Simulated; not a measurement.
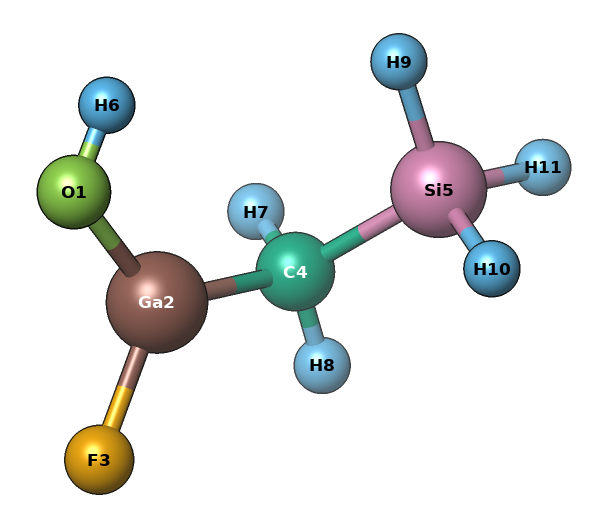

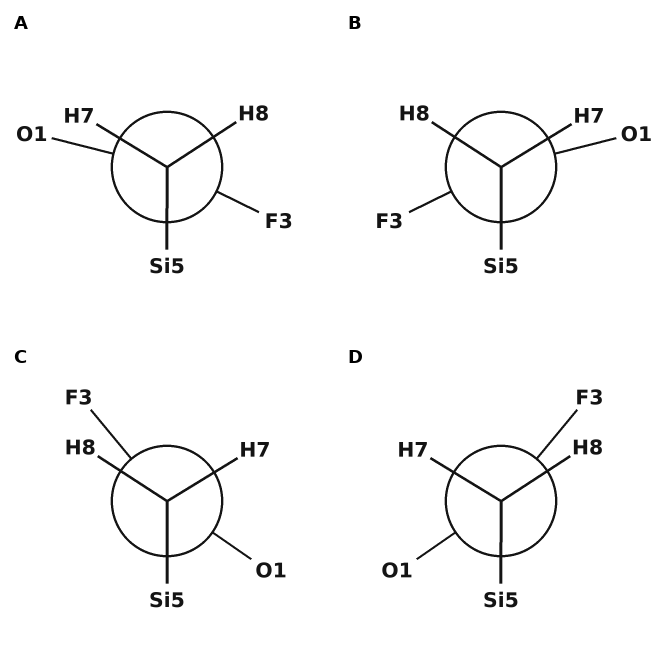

Distant atoms are faded towards the background colour. Bonds that would overlap in a projection are set slightly apart. Computed geometry: PBE-D4/def2-SVP optimisation. No frequency run is at hand to confirm it as a minimum.

### Which Newman projection shows the view along C4–Ga2, with C4 in front?

D. The torsion angle Si5–C4–Ga2–F3 is −124°, anticlinal.

The calculation behind this (11 atoms in its input) took 25 s of wall time on 4 threads of Arm Neoverse V2. The host was shared with other jobs. The program was a development build.
